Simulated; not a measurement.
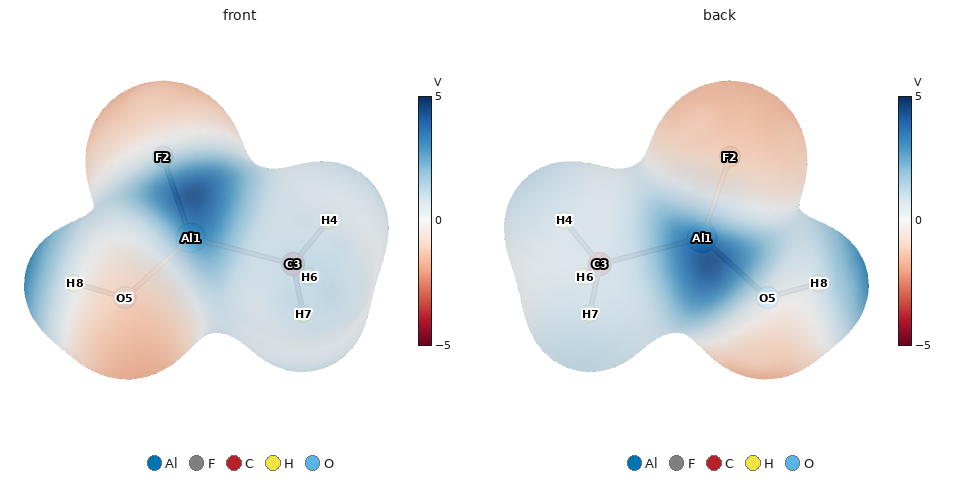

CH4AlFO. The molecular electrostatic potential painted on the density surface at 0.004 e/bohr³, seen from the front and from behind; the colour scale runs from red (negative) to blue (positive).

Level of theory: RKS PBE/cc-pVDZ.

```yaml
atoms:
  - { symbol: Al, position_ang: [-0.0016, 0.6192, 0.3268] }
  - { symbol: F, position_ang: [0.9912, 1.4908, 1.4130] }
  - { symbol: C, position_ang: [0.4839, -1.1616, -0.3054] }
  - { symbol: H, position_ang: [1.4284, -1.5212, 0.1471] }
  - { symbol: O, position_ang: [-1.4795, 1.3604, -0.2171] }
  - { symbol: H, position_ang: [-0.3230, -1.8849, -0.0659] }
  - { symbol: H, position_ang: [0.6013, -1.1541, -1.4090] }
  - { symbol: H, position_ang: [-1.7008, 2.2513, 0.1103] }
```

Describe the electrostatic potential map.

The most negative region (about −1.6 V) lies over O5, the most positive (about +4.3 V) over Al1. O5 is a likely acceptor of a hydrogen bond.

The PBE/cc-pVDZ relaxation behind this (8 atoms in its input) took 23 s on 2 threads of Arm Neoverse V1, with a peak memory of 0.14 GiB. The host was shared, and the program was a development build.
